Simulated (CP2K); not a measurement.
**Inner-shell spectrum of triflate**

Where do the core excitations of triflate lie (S L₂,₃ edge), and which settings decide that?

Method: linear-response TDDFT with core-valence separation, all-electron GAPW, in CP2K 2026.2.

**1. The structure**

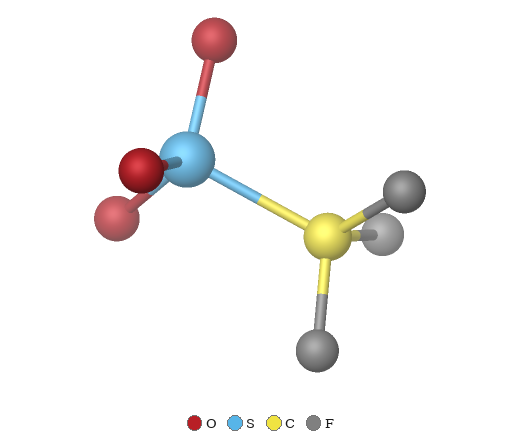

The starting structure, seen from a free direction (oxygen red, sulfur blue, carbon yellow, fluorine grey).

Bond lengths: O1–S2 1.469 Å, S2–O3 1.469 Å, S2–O4 1.469 Å, S2–C5 1.870 Å, C5–F6 1.372 Å, C5–F7 1.372 Å, C5–F8 1.372 Å. Angles: O1–S2–O3 113.1°, O1–S2–O4 113.1°, O1–S2–C5 105.5°, O3–S2–O4 113.1°, O3–S2–C5 105.5°, O4–S2–C5 105.5°, S2–C5–F6 113.0°, S2–C5–F7 113.0°, S2–C5–F8 113.0°, F6–C5–F7 105.7°, F6–C5–F8 105.7°, F7–C5–F8 105.7°.

**2. Relaxing the start structure**

The start structure is a rough guess, built from the bonding pattern.

File run.inp:

```
&GLOBAL
  PROJECT mol
  RUN_TYPE GEO_OPT
  PRINT_LEVEL LOW
  PREFERRED_DIAG_LIBRARY SCALAPACK
&END GLOBAL
&MOTION
  &GEO_OPT
    OPTIMIZER BFGS
    MAX_ITER 60
    MAX_FORCE 6.0E-4
    MAX_DR 6.0E-3
    RMS_DR 3.0E-3
  &END GEO_OPT
&END MOTION
&FORCE_EVAL
  &DFT
    BASIS_SET_FILE_NAME BASIS_MOLOPT_UZH
    POTENTIAL_FILE_NAME POTENTIAL_UZH
    CHARGE -1
    &MGRID
      CUTOFF 320
      REL_CUTOFF 40
    &END MGRID
    &POISSON
      PERIODIC NONE
      PSOLVER WAVELET
    &END POISSON
    &SCF
      EPS_SCF 1.0E-6
      MAX_SCF 60
    &END SCF
    &XC
      &XC_FUNCTIONAL PBE
      &END XC_FUNCTIONAL
    &END XC
  &END DFT
  &SUBSYS
    &CELL
      ABC 11 11 11
      PERIODIC NONE
    &END CELL
    &TOPOLOGY
      &CENTER_COORDINATES
      &END CENTER_COORDINATES
    &END TOPOLOGY
    &COORD
      O     1.567200   -0.321200    1.163500
      S     0.976100   -0.034500   -0.150700
      O     1.341000    1.290400   -0.670500
      O     1.185800   -1.114100   -1.125200
      C    -0.870700    0.030800    0.134400
      F    -1.240100    1.000000    1.032400
      F    -1.378800   -1.144900    0.625900
      F    -1.580500    0.293500   -1.009700
    &END COORD
    &KIND O
      BASIS_SET TZV2P-MOLOPT-PBE-GTH-q6
      POTENTIAL GTH-PBE-q6
    &END KIND
    &KIND S
      BASIS_SET TZV2P-MOLOPT-PBE-GTH-q6
      POTENTIAL GTH-PBE-q6
    &END KIND
    &KIND C
      BASIS_SET TZV2P-MOLOPT-PBE-GTH-q4
      POTENTIAL GTH-PBE-q4
    &END KIND
    &KIND F
      BASIS_SET TZV2P-MOLOPT-PBE-GTH-q7
      POTENTIAL GTH-PBE-q7
    &END KIND
  &END SUBSYS
&END FORCE_EVAL
```

Started as:

```bash
$ OMP_NUM_THREADS=2 cp2k.psmp -i run.inp -o run.out
```

Numbers of over 12 decimals in the logs are rounded to 6 here.

The log of the run:

```text
 [... set-up and first SCF ...]
    14 DIIS/Diag.  0.16E-05    0.7     0.00000100      -136.7920977195 -1.80E-11
  *** SCF run converged in    14 steps ***
  Electronic density on regular grids:        -49.9999996250        0.0000003750
  Core density on regular grids:               48.9999999984       -0.0000000016
  Total charge density on r-space grids:       -0.9999996266
  Total charge density g-space grids:          -0.9999996266
  Overlap energy of the core charge distribution:               4.36994e-07
[...]
Total charge density on r-space grids:       -0.9999909513
  Total charge density g-space grids:          -0.9999909513
  Overlap energy of the core charge distribution:               4.57365e-07
  Self energy of the core charge distribution:               -355.189492
  Core Hamiltonian energy:                                     99.800260
  Hartree energy:                                             147.434199
  Exchange-correlation energy:                                -28.843069
  Total energy:                                              -136.798101
 ENERGY| Total FORCE_EVAL ( QS ) energy [hartree]           -136.798101
```

It took 3.3 min on 2 threads of Arm Neoverse V1, shared host; peak memory 0.79 GiB; 5.4 min of CPU time.

The optimisation converged. Bond lengths (Å): O1–S2 1.467, S2–O3 1.468, S2–O4 1.467, S2–C5 1.889, C5–F6 1.371, C5–F7 1.383, C5–F8 1.371.

**3. S L₂,₃ edge, PBEh(45%), aug-cc-pVDZ**

One atom of each bonding pattern is excited: S2 (bonded to C and 3 O).

File run.inp:

```
&GLOBAL
  PROJECT mol
  RUN_TYPE ENERGY
  PRINT_LEVEL LOW
  PREFERRED_DIAG_LIBRARY SCALAPACK
&END GLOBAL
&FORCE_EVAL
  &DFT
    BASIS_SET_FILE_NAME EMSL_BASIS_SETS
    POTENTIAL_FILE_NAME POTENTIAL
    AUTO_BASIS RI_XAS MEDIUM
    CHARGE -1
    &MGRID
      CUTOFF 300
      REL_CUTOFF 50
      NGRIDS 5
    &END MGRID
    &QS
      METHOD GAPW
    &END QS
    &POISSON
      PERIODIC NONE
      PSOLVER WAVELET
    &END POISSON
    &SCF
      SCF_GUESS ATOMIC
      EPS_SCF 1.0E-07
      MAX_SCF 60
    &END SCF
    &RELATIVISTIC
      METHOD ZORA
      ZORA_TYPE MP
      TRANSFORMATION ATOM
    &END RELATIVISTIC
    &XC
      &XC_FUNCTIONAL
        &HYB_GGA_XC_PBEH
          _BETA 0.45
        &END HYB_GGA_XC_PBEH
      &END XC_FUNCTIONAL
      &HF
        FRACTION 0.45
        &MEMORY
          MAX_MEMORY 3600
        &END MEMORY
      &END HF
    &END XC
    &XAS_TDP
      &DONOR_STATES
        DEFINE_EXCITED BY_INDEX
        ATOM_LIST 2
        STATE_TYPES 2p
        N_SEARCH 12
        LOCALIZE
      &END DONOR_STATES
      TAMM_DANCOFF T
      N_EXCITED 16
      EXCITATIONS RCS_SINGLET
      EXCITATIONS RCS_TRIPLET
      SOC
      GRID S 150 200
      &KERNEL
        RI_REGION 3
        &XC_FUNCTIONAL
          &HYB_GGA_XC_PBEH
            _BETA 0.45
          &END HYB_GGA_XC_PBEH
        &END XC_FUNCTIONAL
        &EXACT_EXCHANGE
          FRACTION 0.45
        &END EXACT_EXCHANGE
      &END KERNEL
    &END XAS_TDP
    &LOCALIZE
    &END LOCALIZE
  &END DFT
  &SUBSYS
    &CELL
      ABC 12 12 12
      PERIODIC NONE
    &END CELL
    &TOPOLOGY
      &CENTER_COORDINATES
      &END CENTER_COORDINATES
    &END TOPOLOGY
    &COORD
      O     1.556226   -0.260289    1.184859
      S     1.012104   -0.039175   -0.159935
      O     1.283174    1.287023   -0.727311
      O     1.109226   -1.168474   -1.090886
      C    -0.851889    0.024217    0.140648
      F    -1.188771    1.024255    1.016352
      F    -1.365459   -1.157669    0.642444
      F    -1.554611    0.290112   -1.006171
    &END COORD
    &KIND O
      BASIS_SET aug-cc-pVDZ
      POTENTIAL ALL
    &END KIND
    &KIND S
      BASIS_SET aug-cc-pVDZ
      POTENTIAL ALL
    &END KIND
    &KIND C
      BASIS_SET aug-cc-pVDZ
      POTENTIAL ALL
    &END KIND
    &KIND F
      BASIS_SET aug-cc-pVDZ
      POTENTIAL ALL
    &END KIND
  &END SUBSYS
&END FORCE_EVAL
```

The log of the run:

```text
[banner, memory and clock lines left out]
 [... set-up lines ...]
 [... banner ...]
 TOTAL NUMBERS AND MAXIMUM NUMBERS
  Total number of            - Atomic kinds:                                   4
                             - Atoms:                                          8
                             - Shell sets:                                    64
                             - Shells:                                        74
                             - Primitive Cartesian functions:                143
                             - Cartesian basis functions:                    204
                             - Spherical basis functions:                    188
  Maximum angular momentum of the orbital basis functions:                     2
 SCF PARAMETERS         Density guess:                                    ATOMIC
                        max_scf:                                              60
                        max_scf_history:                                       0
                        max_diis:                                              4
                        eps_scf:                                        1.00E-07
                        eps_scf_history:                                0.00E+00
                        eps_diis:                                       1.00E-01
                        eps_eigval:                                     1.00E-05
                        level_shift [a.u.]:                             0.000000
                        Mixing method:                           DIRECT_P_MIXING
                        No outer SCF
 Extrapolation method: initial_guess
 Number of electrons:                                                         74
 Number of occupied orbitals:                                                 37
 Number of molecular orbitals:                                                37
 Number of orbital functions:                                                188
 Number of independent orbital functions:                                    188
 SCF WAVEFUNCTION OPTIMIZATION
  Step     Update method      Time    Convergence         Total energy    Change
     1 P_Mix/Diag. 0.40E+00   18.0     0.45128215      -972.4025713066 -9.72E+02
     2 P_Mix/Diag. 0.40E+00    2.4     0.19223418      -968.4974972999  3.91E+00
     3 P_Mix/Diag. 0.40E+00    2.4     0.12481497      -966.2482135707  2.25E+00
     4 P_Mix/Diag. 0.40E+00    2.4     0.08144752      -964.9409783371  1.31E+00
     5 DIIS/Diag.  0.65E-02    2.4     0.05707085      -964.1728159117  7.68E-01
     6 DIIS/Diag.  0.35E-02    2.4     0.01044158      -963.0448497330  1.13E+00
     7 DIIS/Diag.  0.11E-01    2.4     0.01133573      -963.0440171339  8.33E-04
     8 DIIS/Diag.  0.33E-02    2.4     0.00464722      -963.0448659263 -8.49E-04
     9 DIIS/Diag.  0.11E-03    2.4     0.00007541      -963.0449496062 -8.37E-05
    10 DIIS/Diag.  0.39E-04    2.4     0.00001614      -963.0449496296 -2.34E-08
    11 DIIS/Diag.  0.18E-04    2.5     0.00000915      -963.0449496311 -1.44E-09
    12 DIIS/Diag.  0.58E-05    2.4     0.00000323      -963.0449496313 -2.48E-10
    13 DIIS/Diag.  0.96E-06    2.4     0.00000084      -963.0449496314 -5.09E-11
    14 DIIS/Diag.  0.70E-06    2.4     0.00000025      -963.0449496314 -2.96E-12
    15 DIIS/Diag.  0.37E-06    2.4     0.00000015      -963.0449496314  2.27E-13
    16 DIIS/Diag.  0.14E-06    2.4     0.00000006      -963.0449496314 -1.71E-12
  *** SCF run converged in    16 steps ***
  Electronic density on regular grids:        -50.5023836480       23.4976163520
  Core density on regular grids:               73.0000000000        0.0000000000
  Hard and soft densities (Lebedev):         -183.7077097457     -160.2100975460
  Total Rho_soft + Rho1_hard - Rho1_soft      -73.9999958477
  Total charge density (r-space):              -0.9999958477
  Total Rho_soft + Rho0_soft (g-space):        -0.9999963564
  Overlap energy of the core charge distribution:               1.80821e-06
  Self energy of the core charge distribution:               -733.476768
  Core Hamiltonian energy:                                   -271.186051
  Hartree energy:                                             113.419628
  Exchange-correlation energy:                                -16.752936
  Hartree-Fock Exchange energy:                               -38.396327
  GAPW| Exc from hard and soft atomic rho1:                   -32.782138
  GAPW| local Eh = 1 center integrals:                         16.129642
  Total energy:                                              -963.044950
  !===========================================================================!
  !                              XAS TDP                                      !
  !    Starting TDDFPT driven X-rays absorption spectroscopy calculations     !
  !===========================================================================!
  # Create and initialize the XAS_TDP environment
 LOCALIZE| The spread relative to a set of orbitals is computed
 LOCALIZE| Orbitals to be localized: Those with index between          1 and       12
 LOCALIZE| Spread defined by the Berry phase operator
 LOCALIZE| Optimal unitary transformation generated by Jacobi algorithm
  XAS_TDP| Reference calculation: Restricted Closed-Shell Kohn-Sham
  XAS_TDP| Tamm-Dancoff Approximation (TDA): On
  XAS_TDP| Transition Dipole Representation: VELOCITY
  XAS_TDP| EPS_PGF_XAS: 1.0E-05 (= EPS_PGF_ORB)
  XAS_TDP| EPS_FILTER: 1.0E-10
  XAS_TDP| Radial Grid(s) Info: Kind,  na,  nr
                                   S, 150, 200
  XAS_TDP| RI Region's Radius:  3.00 Ang
  XAS_TDP| XC Kernel Functional(s) used for the kernel:
 [... set-up lines ...]
  XAS_TDP| Exact Exchange Kernel: Yes
  EXACT_EXCHANGE| Scale: 0.450
  EXACT_EXCHANGE| Potential : Coulomb
  EXACT_EXCHANGE| EPS_SCREENING: 1.0E-08
  XAS_TDP| Overlap matrix occupation:  1.00
  # Localizing core orbitals for better identification
    Spread Functional     sum_in -w_i ln(|z_in|^2)    sum_in w_i(1-|z_in|^2)
                          sum_in w_i(1-|z_in|^2)/n
    Initial Spread (Berry) :                 1.4974110263        1.4933952438
                                             0.1244496037
    Localization by iterative Jacobi rotation
    Localization  for spin   1 converged in   3656 iterations
    Spread Functional     sum_in -w_i ln(|z_in|^2)    sum_in w_i(1-|z_in|^2)
                          sum_in w_i(1-|z_in|^2)/n
    Total Spread (Berry) :                   1.1896514990        1.1873292969
                                             0.0989441081
  # Diagonalize localized MOs wrt the KS matrix in the subspace of each excited
    atom for better donor state identification.
  # Assign the relevant subset of the   12  lowest energy MOs to excited atoms
                    Associated    Associated        Distance to   MO spread (Ang^2)
  Spin  MO index    atom index     atom kind    MO center (Ang)   -w_i ln(|z_ij|^2)
     1         1             2             S          1.072E-06           3.551E-03
     1         9             2             S          1.454E-04           7.614E-02
     1        10             2             S          1.316E-04           6.798E-02
     1        11             2             S          8.246E-05           6.808E-02
     1        12             2             S          6.708E-05           6.808E-02
  # Integrating the xc kernel on the atomic grids ...
      Excited atom, natoms in RI_REGION:
                 2                    8
  # Computing the RI 3-center Coulomb integrals ...
  # Computing the RI 3-center Exchange integrals for batch    1(/   1) of 1 atoms of kind: S
  # Start of calculations for donor state of type 2p for atom   2 of kind S
    The following localized MO(s) have been associated with the donor state(s)
    based on the overlap with the components of a minimal STO basis:
                                             Spin   MO index     overlap(sum)
                                                1         10          1.58018
                                                1         11          1.45804
                                                1         12          1.25774
    The next best overlap for spin 1 is 0.00744 for MO with index    9
    Mulliken population analysis retricted to the associated MO(s) yields:
                                                  Spin  MO index     charge
                                                     1        10      1.000
                                                     1        11      1.000
                                                     1        12      1.000
    Calculations done:
    First singlet XAS excitation energy (eV):                170.191502
    First triplet XAS excitation energy (eV):                169.552372
    First SOC XAS excitation energy (eV):                    169.268910
  !===========================================================================!
  !     End of TDDFPT driven X-rays absorption spectroscopy calculations      !
  !===========================================================================!
 ENERGY| Total FORCE_EVAL ( QS ) energy [hartree]           -963.044950
```

The job ended after 64 s (2 threads; peak memory 1.8 GiB).

188 basis functions. The leading line of an atom is its first one with 35 % of the strongest within 2.5 eV of its lowest line over the strength cut. The first lines with a strength over 0.0003, states within 0.01 eV together:

```tsv
atom	energy (eV)	states	strength, one atom
S2 (bonded to C and 3 O)	169.66	2	0.0023
	170.76	3	0.0176
	171.43	1	0.0004
	171.44	3	0.0008
	171.47	1	0.0007
	171.54	2	0.0012
	171.62	4	0.0010
```

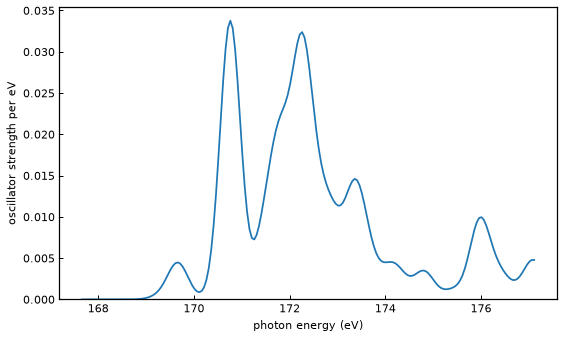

The S L₂,₃ spectrum of all atoms, Gaussian full width 0.5 eV.

**4. GW2X correction, S L₂,₃ edge**

Changed: GW2X switched on. The orbitals of the earlier run with this functional and basis are copied in, so most of the SCF is skipped.

Changes to run.inp since step 3:

```diff
@@ -25,3 +25,3 @@
     &SCF
-      SCF_GUESS ATOMIC
+      SCF_GUESS RESTART
       EPS_SCF 1.0E-07
@@ -72,2 +72,4 @@
       &END KERNEL
+      &GW2X
+      &END GW2X
     &END XAS_TDP
```

The log of the run:

```text
 [... SCF ...]
 Total energy:                                              -963.044950
 [...]
  # Start of calculations for donor state of type 2p for atom   2 of kind S
    The following localized MO(s) have been associated with the donor state(s)
    based on the overlap with the components of a minimal STO basis:
                                             Spin   MO index     overlap(sum)
                                                1         10          1.58018
                                                1         11          1.45805
                                                1         12          1.25774
    The next best overlap for spin 1 is 0.00744 for MO with index    9
    Mulliken population analysis retricted to the associated MO(s) yields:
                                                  Spin  MO index     charge
                                                     1        10      1.000
                                                     1        11      1.000
                                                     1        12      1.000
    - GW2X correction for donor MO with spin  1 and MO index   10:
                             iteration                convergence (eV)
                                     1                        9.391652
                                     2                        0.698280
                                     3                        0.007998
      Final GW2X shift for this donor MO (eV):   3.153920
    - GW2X correction for donor MO with spin  1 and MO index   11:
                             iteration                convergence (eV)
                                     1                        9.165701
[...]
Final GW2X shift for this donor MO (eV):   3.164356
    - GW2X correction for donor MO with spin  1 and MO index   12:
                             iteration                convergence (eV)
[...]
3                        0.060737
                                     4                        0.000046
      Final GW2X shift for this donor MO (eV):   3.098120
    Calculations done:
    First singlet XAS excitation energy (eV):                173.289668
    First triplet XAS excitation energy (eV):                172.706079
    First SOC XAS excitation energy (eV):                    172.416655
    Ionization potentials for XPS (GW2X + SOC):              172.922315
                                                             171.783725
                                                             171.710133
  !===========================================================================!
  !     End of TDDFPT driven X-rays absorption spectroscopy calculations      !
  !===========================================================================!
 ENERGY| Total FORCE_EVAL ( QS ) energy [hartree]           -960.438720
```

Elapsed: 30 s, on 2 threads; peak memory 2 GiB.

The closing ENERGY line (-960.439 Ha) differs from the SCF total energy (-963.045 Ha); it is printed after the GW2X step and isn't used here.

The lowest line over the strength cut lies at 172.79 eV, against 169.66 eV (PBEh(45%), aug-cc-pVDZ).

Core ionisation energies at this level: S2 171.71/171.78/172.92 eV; the 2p½ level lies 1.18 eV above the 2p3/2 pair.

[end of part 1 of 2]

[Banner, clock and machine lines of the logs are left out without a mark of their own.]

[Logs are printed without paths, hosts, clocks, repeated set-up lines and the standing remarks that a program may print on its own settings, such as how far it seeks lower states.]

[Hosts, paths, dates, database ids (printed as entryN), source tags and the programs' standing remarks are cut or masked in the printed files.]
